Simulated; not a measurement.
## Molecular dynamics, with input and output: C3H9AlSi (part 1 of 3)

- system: C3H9AlSi
- method: RKS PBE/def2-SVP

It belongs to a series of runs on one base structure; here: dynamics from the last frame of an earlier run. Figures and captions count atoms from 1; the log counts them from 0 in places.

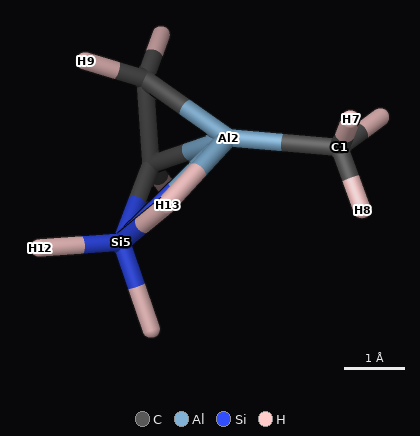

Figure 1. The starting structure (stick view, seen at a tilt; atoms are numbered from 1 in the order of the input). Sticks mark near contacts. Bond lengths as drawn: Al–C 1.93 to 2.03 Å, Al–H 1.83 Å, Al–Si 2.51 Å, C–C 1.53 Å, C–H 1.10 to 1.13 Å, C–Si 1.84 Å and H–Si 1.52 to 1.64 Å.

**Input file**
```yaml
crystal:
  periodic: [false, false, false]
  atoms:
    - { symbol: C, position_ang: [-1.730572, 1.645955, -0.451038] }
    - { symbol: Al, position_ang: [-0.145772, 0.638409, 0.001756] }
    - { symbol: C, position_ang: [1.265501, 0.221113, 1.279737] }
    - { symbol: C, position_ang: [0.47816, -1.047977, 0.946199] }
    - { symbol: Si, position_ang: [0.667908, -1.596429, -0.799542] }
    - { symbol: H, position_ang: [-2.298882, 1.954387, 0.465688] }
    - { symbol: H, position_ang: [-1.477972, 2.575107, -0.992183] }
    - { symbol: H, position_ang: [-2.463862, 1.111892, -1.081445] }
    - { symbol: H, position_ang: [2.366913, 0.200208, 1.05011] }
    - { symbol: H, position_ang: [1.140417, 0.466167, 2.36659] }
    - { symbol: H, position_ang: [-0.118649, -1.715688, 1.589014] }
    - { symbol: H, position_ang: [1.986388, -1.962727, -1.450931] }
    - { symbol: H, position_ang: [0.54869, -0.122333, -1.514286] }
    - { symbol: H, position_ang: [-0.407118, -2.530371, -1.406031] }
basis:
  gaussian: { orbitals: def2-SVP }
hamiltonian:
  xc: pbe
md:
  timestep: 0.5
  n_steps: 100
  ensemble: nve
  temperature: 500.0
  initial_velocities: maxwell_boltzmann
  seed: 29358
scf:
  lower_state_search: "off"
```

Hardware: 2 threads of Arm Neoverse N1, 16 GiB of memory available, shared host.

Launched with:
```bash
dft run input.yaml --threads 2 --pin off --max-ram 3072MiB --backend cpu --events-out ev --progress --plain --runs-dir out
```

**What the program printed**
```
Engine: dft, aarch64-unknown-linux-gnu
Functional definition: PBE
  parameter kappa = 0.804
  parameter beta = 0.06672455060314922
  exchange = pbe_x(kappa = kappa, mu = beta*pi^2/3)
  correlation = pbe_c(beta = beta)
these checks for a lower state are left out or cut short: stability, starts, cluster_reference, orbital_swaps, neighbouring_geometries, increment
1385 factors; their error is unknown
mean field evaluation 1: about -17690.5586 eV, gradient 8.8e1 eV
mean field evaluation 2: about -17587.8424 eV, gradient 1.8e2 eV
mean field evaluation 4: about -17709.8694 eV, gradient 2.5e1 eV
mean field evaluation 8: about -17711.5240 eV, gradient 2.9e-1 eV
mean field evaluation 16: about -17711.4431 eV, gradient 1.8e-4 eV
mean field -17711.44305499 eV, -650.8835270237 hartree, gradient 1.6e-6 eV, S^2 0.000000; 0 other end points of the search recorded, 0 dependent functions left out
the calculation of the forces begins
reference -17711.44309910 eV, -650.8835286446 hartree; 27, 27 occupied and 96, 96 virtual orbitals, 1385 factors
md step     0: t =     0.00 fs  T =   500.0 K  F+E_penalty+E_count = -17711.44305499 eV  E_kin = 0.775560 eV  conserved = -17710.66749500 eV  (20 SCF iters)
these checks for a lower state are left out or cut short: stability, starts, cluster_reference, orbital_swaps, neighbouring_geometries, increment
1385 factors; their error is unknown
mean field -17711.43797893 eV, -650.8833404817 hartree, gradient 1.5e-6 eV, S^2 0.000000; 0 other end points of the search recorded, 0 dependent functions left out
the calculation of the forces begins
reference -17711.43802312 eV, -650.8833421057 hartree; 27, 27 occupied and 96, 96 virtual orbitals, 1385 factors
md step     1: t =     0.50 fs  T =   496.6 K  F+E_penalty+E_count = -17711.43797893 eV  E_kin = 0.770329 eV  conserved = -17710.66765032 eV  (22 SCF iters)
[... from here on the SCF iterations and repeated set-up lines of each step are left out, up to the last step ...]
md step     2: t =     1.00 fs  T =   470.5 K  F+E_penalty+E_count = -17711.39688611 eV  E_kin = 0.729804 eV  conserved = -17710.66708202 eV  (22 SCF iters)
md step     3: t =     1.50 fs  T =   428.2 K  F+E_penalty+E_count = -17711.33001773 eV  E_kin = 0.664235 eV  conserved = -17710.66578240 eV  (22 SCF iters)
md step     4: t =     2.00 fs  T =   383.1 K  F+E_penalty+E_count = -17711.25846530 eV  E_kin = 0.594272 eV  conserved = -17710.66419309 eV  (22 SCF iters)
md step     5: t =     2.50 fs  T =   350.7 K  F+E_penalty+E_count = -17711.20704359 eV  E_kin = 0.543926 eV  conserved = -17710.66311764 eV  (22 SCF iters)
md step     6: t =     3.00 fs  T =   341.1 K  F+E_penalty+E_count = -17711.19224663 eV  E_kin = 0.529069 eV  conserved = -17710.66317807 eV  (21 SCF iters)
md step     7: t =     3.50 fs  T =   353.9 K  F+E_penalty+E_count = -17711.21319100 eV  E_kin = 0.548918 eV  conserved = -17710.66427262 eV  (22 SCF iters)
md step     8: t =     4.00 fs  T =   378.7 K  F+E_penalty+E_count = -17711.25306787 eV  E_kin = 0.587387 eV  conserved = -17710.66568119 eV  (22 SCF iters)
md step     9: t =     4.50 fs  T =   401.6 K  F+E_penalty+E_count = -17711.28964759 eV  E_kin = 0.622960 eV  conserved = -17710.66668749 eV  (22 SCF iters)
md step    10: t =     5.00 fs  T =   412.0 K  F+E_penalty+E_count = -17711.30614343 eV  E_kin = 0.639134 eV  conserved = -17710.66700903 eV  (21 SCF iters)
md step    11: t =     5.50 fs  T =   405.7 K  F+E_penalty+E_count = -17711.29602275 eV  E_kin = 0.629268 eV  conserved = -17710.66675441 eV  (21 SCF iters)
md step    12: t =     6.00 fs  T =   384.1 K  F+E_penalty+E_count = -17711.26190322 eV  E_kin = 0.595726 eV  conserved = -17710.66617723 eV  (22 SCF iters)
md step    13: t =     6.50 fs  T =   352.3 K  F+E_penalty+E_count = -17711.21192771 eV  E_kin = 0.546427 eV  conserved = -17710.66550062 eV  (22 SCF iters)
md step    14: t =     7.00 fs  T =   316.8 K  F+E_penalty+E_count = -17711.15630088 eV  E_kin = 0.491434 eV  conserved = -17710.66486702 eV  (22 SCF iters)
md step    15: t =     7.50 fs  T =   284.0 K  F+E_penalty+E_count = -17711.10489958 eV  E_kin = 0.440541 eV  conserved = -17710.66435897 eV  (22 SCF iters)
md step    16: t =     8.00 fs  T =   259.0 K  F+E_penalty+E_count = -17711.06580941 eV  E_kin = 0.401786 eV  conserved = -17710.66402366 eV  (22 SCF iters)
md step    17: t =     8.50 fs  T =   245.3 K  F+E_penalty+E_count = -17711.04443917 eV  E_kin = 0.380549 eV  conserved = -17710.66389003 eV  (22 SCF iters)
md step    18: t =     9.00 fs  T =   244.3 K  F+E_penalty+E_count = -17711.04298094 eV  E_kin = 0.379007 eV  conserved = -17710.66397442 eV  (22 SCF iters)
md step    19: t =     9.50 fs  T =   255.2 K  F+E_penalty+E_count = -17711.06013539 eV  E_kin = 0.395857 eV  conserved = -17710.66427882 eV  (22 SCF iters)
md step    20: t =    10.00 fs  T =   274.9 K  F+E_penalty+E_count = -17711.09111704 eV  E_kin = 0.426331 eV  conserved = -17710.66478573 eV  (22 SCF iters)
md step    21: t =    10.50 fs  T =   298.2 K  F+E_penalty+E_count = -17711.12804425 eV  E_kin = 0.462606 eV  conserved = -17710.66543837 eV  (22 SCF iters)
md step    22: t =    11.00 fs  T =   319.0 K  F+E_penalty+E_count = -17711.16099141 eV  E_kin = 0.494879 eV  conserved = -17710.66611214 eV  (22 SCF iters)
md step    23: t =    11.50 fs  T =   331.1 K  F+E_penalty+E_count = -17711.18009532 eV  E_kin = 0.513501 eV  conserved = -17710.66659429 eV  (22 SCF iters)
md step    24: t =    12.00 fs  T =   330.3 K  F+E_penalty+E_count = -17711.17890849 eV  E_kin = 0.512290 eV  conserved = -17710.66661866 eV  (22 SCF iters)
md step    25: t =    12.50 fs  T =   317.4 K  F+E_penalty+E_count = -17711.15830937 eV  E_kin = 0.492298 eV  conserved = -17710.66601153 eV  (22 SCF iters)
md step    26: t =    13.00 fs  T =   299.0 K  F+E_penalty+E_count = -17711.12872789 eV  E_kin = 0.463813 eV  conserved = -17710.66491524 eV  (22 SCF iters)
md step    27: t =    13.50 fs  T =   286.0 K  F+E_penalty+E_count = -17711.10751502 eV  E_kin = 0.443626 eV  conserved = -17710.66388926 eV  (22 SCF iters)
md step    28: t =    14.00 fs  T =   288.0 K  F+E_penalty+E_count = -17711.11036754 eV  E_kin = 0.446748 eV  conserved = -17710.66361920 eV  (21 SCF iters)
md step    29: t =    14.50 fs  T =   307.5 K  F+E_penalty+E_count = -17711.14129599 eV  E_kin = 0.476952 eV  conserved = -17710.66434404 eV  (21 SCF iters)
md step    30: t =    15.00 fs  T =   337.6 K  F+E_penalty+E_count = -17711.18920792 eV  E_kin = 0.523593 eV  conserved = -17710.66561485 eV  (21 SCF iters)
md step    31: t =    15.50 fs  T =   366.0 K  F+E_penalty+E_count = -17711.23441718 eV  E_kin = 0.567723 eV  conserved = -17710.66669426 eV  (22 SCF iters)
md step    32: t =    16.00 fs  T =   381.9 K  F+E_penalty+E_count = -17711.25954054 eV  E_kin = 0.592423 eV  conserved = -17710.66711797 eV  (22 SCF iters)
md step    33: t =    16.50 fs  T =   380.3 K  F+E_penalty+E_count = -17711.25680072 eV  E_kin = 0.589938 eV  conserved = -17710.66686266 eV  (22 SCF iters)
md step    34: t =    17.00 fs  T =   362.8 K  F+E_penalty+E_count = -17711.22890455 eV  E_kin = 0.562736 eV  conserved = -17710.66616850 eV  (22 SCF iters)
md step    35: t =    17.50 fs  T =   335.5 K  F+E_penalty+E_count = -17711.18574096 eV  E_kin = 0.520424 eV  conserved = -17710.66531707 eV  (22 SCF iters)
md step    36: t =    18.00 fs  T =   306.6 K  F+E_penalty+E_count = -17711.14010910 eV  E_kin = 0.475583 eV  conserved = -17710.66452636 eV  (22 SCF iters)
md step    37: t =    18.50 fs  T =   283.8 K  F+E_penalty+E_count = -17711.10421780 eV  E_kin = 0.440282 eV  conserved = -17710.66393543 eV  (22 SCF iters)
md step    38: t =    19.00 fs  T =   273.2 K  F+E_penalty+E_count = -17711.08734552 eV  E_kin = 0.423726 eV  conserved = -17710.66361969 eV  (21 SCF iters)
md step    39: t =    19.50 fs  T =   277.8 K  F+E_penalty+E_count = -17711.09451215 eV  E_kin = 0.430905 eV  conserved = -17710.66360696 eV  (21 SCF iters)
md step    40: t =    20.00 fs  T =   297.9 K  F+E_penalty+E_count = -17711.12595420 eV  E_kin = 0.462067 eV  conserved = -17710.66388711 eV  (22 SCF iters)
md step    41: t =    20.50 fs  T =   330.6 K  F+E_penalty+E_count = -17711.17724683 eV  E_kin = 0.512826 eV  conserved = -17710.66442113 eV  (22 SCF iters)
md step    42: t =    21.00 fs  T =   370.6 K  F+E_penalty+E_count = -17711.23994438 eV  E_kin = 0.574799 eV  conserved = -17710.66514515 eV  (22 SCF iters)
md step    43: t =    21.50 fs  T =   410.5 K  F+E_penalty+E_count = -17711.30267751 eV  E_kin = 0.636713 eV  conserved = -17710.66596499 eV  (22 SCF iters)
md step    44: t =    22.00 fs  T =   442.3 K  F+E_penalty+E_count = -17711.35277120 eV  E_kin = 0.686028 eV  conserved = -17710.66674309 eV  (22 SCF iters)
md step    45: t =    22.50 fs  T =   458.6 K  F+E_penalty+E_count = -17711.37855443 eV  E_kin = 0.711271 eV  conserved = -17710.66728385 eV  (22 SCF iters)
md step    46: t =    23.00 fs  T =   454.6 K  F+E_penalty+E_count = -17711.37247316 eV  E_kin = 0.705118 eV  conserved = -17710.66735502 eV  (22 SCF iters)
md step    47: t =    23.50 fs  T =   430.5 K  F+E_penalty+E_count = -17711.33459172 eV  E_kin = 0.667814 eV  conserved = -17710.66677760 eV  (22 SCF iters)
md step    48: t =    24.00 fs  T =   392.9 K  F+E_penalty+E_count = -17711.27500246 eV  E_kin = 0.609400 eV  conserved = -17710.66560237 eV  (22 SCF iters)
md step    49: t =    24.50 fs  T =   353.5 K  F+E_penalty+E_count = -17711.21258588 eV  E_kin = 0.548335 eV  conserved = -17710.66425113 eV  (22 SCF iters)
md step    50: t =    25.00 fs  T =   325.5 K  F+E_penalty+E_count = -17711.16832567 eV  E_kin = 0.504932 eV  conserved = -17710.66339404 eV  (22 SCF iters)
md step    51: t =    25.50 fs  T =   317.1 K  F+E_penalty+E_count = -17711.15532873 eV  E_kin = 0.491838 eV  conserved = -17710.66349114 eV  (21 SCF iters)
md step    52: t =    26.00 fs  T =   327.3 K  F+E_penalty+E_count = -17711.17215159 eV  E_kin = 0.507747 eV  conserved = -17710.66440465 eV  (21 SCF iters)
md step    53: t =    26.50 fs  T =   347.6 K  F+E_penalty+E_count = -17711.20477949 eV  E_kin = 0.539237 eV  conserved = -17710.66554249 eV  (22 SCF iters)
md step    54: t =    27.00 fs  T =   366.8 K  F+E_penalty+E_count = -17711.23530306 eV  E_kin = 0.568956 eV  conserved = -17710.66634731 eV  (22 SCF iters)
md step    55: t =    27.50 fs  T =   376.4 K  F+E_penalty+E_count = -17711.25040809 eV  E_kin = 0.583807 eV  conserved = -17710.66660149 eV  (22 SCF iters)
md step    56: t =    28.00 fs  T =   373.1 K  F+E_penalty+E_count = -17711.24508512 eV  E_kin = 0.578704 eV  conserved = -17710.66638067 eV  (22 SCF iters)
md step    57: t =    28.50 fs  T =   358.4 K  F+E_penalty+E_count = -17711.22186684 eV  E_kin = 0.555991 eV  conserved = -17710.66587549 eV  (22 SCF iters)
md step    58: t =    29.00 fs  T =   337.0 K  F+E_penalty+E_count = -17711.18805770 eV  E_kin = 0.522785 eV  conserved = -17710.66527232 eV  (22 SCF iters)
md step    59: t =    29.50 fs  T =   314.7 K  F+E_penalty+E_count = -17711.15281271 eV  E_kin = 0.488097 eV  conserved = -17710.66471547 eV  (21 SCF iters)
md step    60: t =    30.00 fs  T =   296.9 K  F+E_penalty+E_count = -17711.12477235 eV  E_kin = 0.460467 eV  conserved = -17710.66430535 eV  (22 SCF iters)
md step    61: t =    30.50 fs  T =   287.7 K  F+E_penalty+E_count = -17711.11037444 eV  E_kin = 0.446274 eV  conserved = -17710.66410026 eV  (22 SCF iters)
md step    62: t =    31.00 fs  T =   289.3 K  F+E_penalty+E_count = -17711.11283413 eV  E_kin = 0.448709 eV  conserved = -17710.66412488 eV  (21 SCF iters)
md step    63: t =    31.50 fs  T =   301.3 K  F+E_penalty+E_count = -17711.13172256 eV  E_kin = 0.467348 eV  conserved = -17710.66437482 eV  (22 SCF iters)
md step    64: t =    32.00 fs  T =   321.2 K  F+E_penalty+E_count = -17711.16304919 eV  E_kin = 0.498227 eV  conserved = -17710.66482208 eV  (22 SCF iters)
md step    65: t =    32.50 fs  T =   344.5 K  F+E_penalty+E_count = -17711.19975850 eV  E_kin = 0.534344 eV  conserved = -17710.66541500 eV  (21 SCF iters)
md step    66: t =    33.00 fs  T =   365.3 K  F+E_penalty+E_count = -17711.23266699 eV  E_kin = 0.566604 eV  conserved = -17710.66606317 eV  (21 SCF iters)
md step    67: t =    33.50 fs  T =   377.4 K  F+E_penalty+E_count = -17711.25204351 eV  E_kin = 0.585429 eV  conserved = -17710.66661460 eV  (22 SCF iters)
md step    68: t =    34.00 fs  T =   376.0 K  F+E_penalty+E_count = -17711.25009683 eV  E_kin = 0.583243 eV  conserved = -17710.66685375 eV  (22 SCF iters)
md step    69: t =    34.50 fs  T =   359.6 K  F+E_penalty+E_count = -17711.22430144 eV  E_kin = 0.557740 eV  conserved = -17710.66656121 eV  (22 SCF iters)
md step    70: t =    35.00 fs  T =   331.9 K  F+E_penalty+E_count = -17711.18051844 eV  E_kin = 0.514843 eV  conserved = -17710.66567567 eV  (22 SCF iters)
md step    71: t =    35.50 fs  T =   302.3 K  F+E_penalty+E_count = -17711.13346208 eV  E_kin = 0.468973 eV  conserved = -17710.66448902 eV  (22 SCF iters)
md step    72: t =    36.00 fs  T =   282.5 K  F+E_penalty+E_count = -17711.10185681 eV  E_kin = 0.438220 eV  conserved = -17710.66363696 eV  (22 SCF iters)
md step    73: t =    36.50 fs  T =   280.5 K  F+E_penalty+E_count = -17711.09884927 eV  E_kin = 0.435162 eV  conserved = -17710.66368741 eV  (21 SCF iters)
md step    74: t =    37.00 fs  T =   296.0 K  F+E_penalty+E_count = -17711.12374352 eV  E_kin = 0.459111 eV  conserved = -17710.66463217 eV  (22 SCF iters)
md step    75: t =    37.50 fs  T =   319.9 K  F+E_penalty+E_count = -17711.16214081 eV  E_kin = 0.496261 eV  conserved = -17710.66588025 eV  (21 SCF iters)
md step    76: t =    38.00 fs  T =   340.3 K  F+E_penalty+E_count = -17711.19455677 eV  E_kin = 0.527785 eV  conserved = -17710.66677200 eV  (21 SCF iters)
md step    77: t =    38.50 fs  T =   347.7 K  F+E_penalty+E_count = -17711.20634227 eV  E_kin = 0.539330 eV  conserved = -17710.66701250 eV  (21 SCF iters)
md step    78: t =    39.00 fs  T =   339.0 K  F+E_penalty+E_count = -17711.19257395 eV  E_kin = 0.525894 eV  conserved = -17710.66667988 eV  (21 SCF iters)
md step    79: t =    39.50 fs  T =   316.8 K  F+E_penalty+E_count = -17711.15737382 eV  E_kin = 0.491367 eV  conserved = -17710.66600663 eV  (21 SCF iters)
md step    80: t =    40.00 fs  T =   287.1 K  F+E_penalty+E_count = -17711.11055672 eV  E_kin = 0.445335 eV  conserved = -17710.66522160 eV  (21 SCF iters)
md step    81: t =    40.50 fs  T =   257.6 K  F+E_penalty+E_count = -17711.06406638 eV  E_kin = 0.399568 eV  conserved = -17710.66449816 eV  (22 SCF iters)
md step    82: t =    41.00 fs  T =   235.4 K  F+E_penalty+E_count = -17711.02912940 eV  E_kin = 0.365169 eV  conserved = -17710.66395998 eV  (21 SCF iters)
md step    83: t =    41.50 fs  T =   226.0 K  F+E_penalty+E_count = -17711.01417997 eV  E_kin = 0.350492 eV  conserved = -17710.66368798 eV  (22 SCF iters)
md step    84: t =    42.00 fs  T =   231.9 K  F+E_penalty+E_count = -17711.02349475 eV  E_kin = 0.359776 eV  conserved = -17710.66371908 eV  (22 SCF iters)
md step    85: t =    42.50 fs  T =   253.1 K  F+E_penalty+E_count = -17711.05656097 eV  E_kin = 0.392515 eV  conserved = -17710.66404569 eV  (22 SCF iters)
md step    86: t =    43.00 fs  T =   286.0 K  F+E_penalty+E_count = -17711.10819688 eV  E_kin = 0.443579 eV  conserved = -17710.66461769 eV  (21 SCF iters)
md step    87: t =    43.50 fs  T =   324.9 K  F+E_penalty+E_count = -17711.16938174 eV  E_kin = 0.504034 eV  conserved = -17710.66534799 eV  (22 SCF iters)
md step    88: t =    44.00 fs  T =   362.7 K  F+E_penalty+E_count = -17711.22871173 eV  E_kin = 0.562598 eV  conserved = -17710.66611406 eV  (22 SCF iters)
md step    89: t =    44.50 fs  T =   391.8 K  F+E_penalty+E_count = -17711.27444464 eV  E_kin = 0.607692 eV  conserved = -17710.66675293 eV  (22 SCF iters)
md step    90: t =    45.00 fs  T =   406.2 K  F+E_penalty+E_count = -17711.29715110 eV  E_kin = 0.630086 eV  conserved = -17710.66706490 eV  (22 SCF iters)
md step    91: t =    45.50 fs  T =   403.6 K  F+E_penalty+E_count = -17711.29282119 eV  E_kin = 0.625961 eV  conserved = -17710.66685998 eV  (22 SCF iters)
md step    92: t =    46.00 fs  T =   386.5 K  F+E_penalty+E_count = -17711.26559823 eV  E_kin = 0.599513 eV  conserved = -17710.66608493 eV  (22 SCF iters)
md step    93: t =    46.50 fs  T =   363.1 K  F+E_penalty+E_count = -17711.22820896 eV  E_kin = 0.563227 eV  conserved = -17710.66498161 eV  (22 SCF iters)
md step    94: t =    47.00 fs  T =   344.1 K  F+E_penalty+E_count = -17711.19791169 eV  E_kin = 0.533817 eV  conserved = -17710.66409489 eV  (22 SCF iters)
md step    95: t =    47.50 fs  T =   338.0 K  F+E_penalty+E_count = -17711.18825464 eV  E_kin = 0.524313 eV  conserved = -17710.66394133 eV  (22 SCF iters)
md step    96: t =    48.00 fs  T =   346.2 K  F+E_penalty+E_count = -17711.20153218 eV  E_kin = 0.536961 eV  conserved = -17710.66457119 eV  (21 SCF iters)
md step    97: t =    48.50 fs  T =   362.7 K  F+E_penalty+E_count = -17711.22805913 eV  E_kin = 0.562535 eV  conserved = -17710.66552366 eV  (21 SCF iters)
md step    98: t =    49.00 fs  T =   378.2 K  F+E_penalty+E_count = -17711.25287113 eV  E_kin = 0.586630 eV  conserved = -17710.66624158 eV  (21 SCF iters)
md step    99: t =    49.50 fs  T =   385.3 K  F+E_penalty+E_count = -17711.26406447 eV  E_kin = 0.597604 eV  conserved = -17710.66646024 eV  (22 SCF iters)
these checks for a lower state are left out or cut short: stability, starts, cluster_reference, orbital_swaps, neighbouring_geometries, increment
1385 factors; their error is unknown
mean field -17711.25712728 eV, -650.8766943063 hartree, gradient 1.6e-6 eV, S^2 0.000000; 0 other end points of the search recorded, 0 dependent functions left out
the calculation of the forces begins
reference -17711.25717163 eV, -650.8766959362 hartree; 27, 27 occupied and 96, 96 virtual orbitals, 1385 factors
md step   100: t =    50.00 fs  T =   380.9 K  F+E_penalty+E_count = -17711.25712728 eV  E_kin = 0.590889 eV  conserved = -17710.66623855 eV  (22 SCF iters)
```

The PBE/def2-SVP dynamics run behind this (14 atoms in its input) took 4.8 min (wall time) on 2 threads of Arm Neoverse N1. The machine was shared, so the time is rough. The program was a development build.
